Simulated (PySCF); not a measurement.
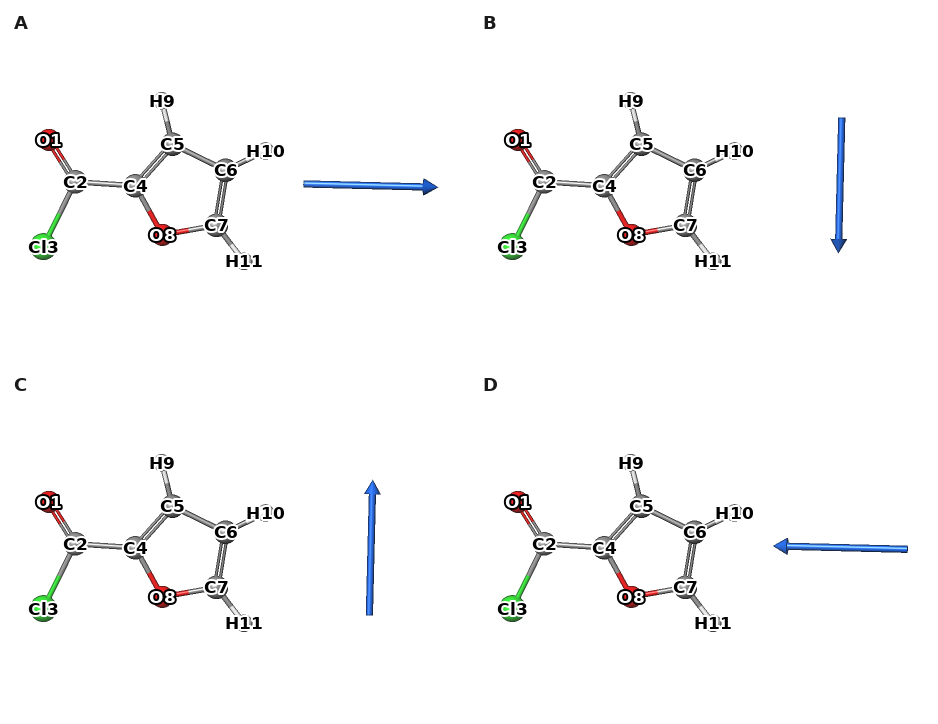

The same molecule four times, each with an arrow. The geometry was computed by an optimisation with PBE0-D3(BJ)/def2-SVP. No frequency run is at hand to confirm it as a minimum. Method: WP04/pcSseg-1 in chloroform (IEF-PCM) (PySCF 2.14.0).

Which arrow points along the dipole moment, from the negative to the positive end?

A. The dipole moment is 5.55 D; it points from the side of O1, Cl3 to the side of H10 (the outermost atoms at the two ends).

The WP04/pcSseg-1 NMR shielding run behind this (11 atoms in its input) took 14 s of wall time on one thread of Arm Neoverse V1, with a peak memory of 0.95 GiB. The host was shared with other jobs.
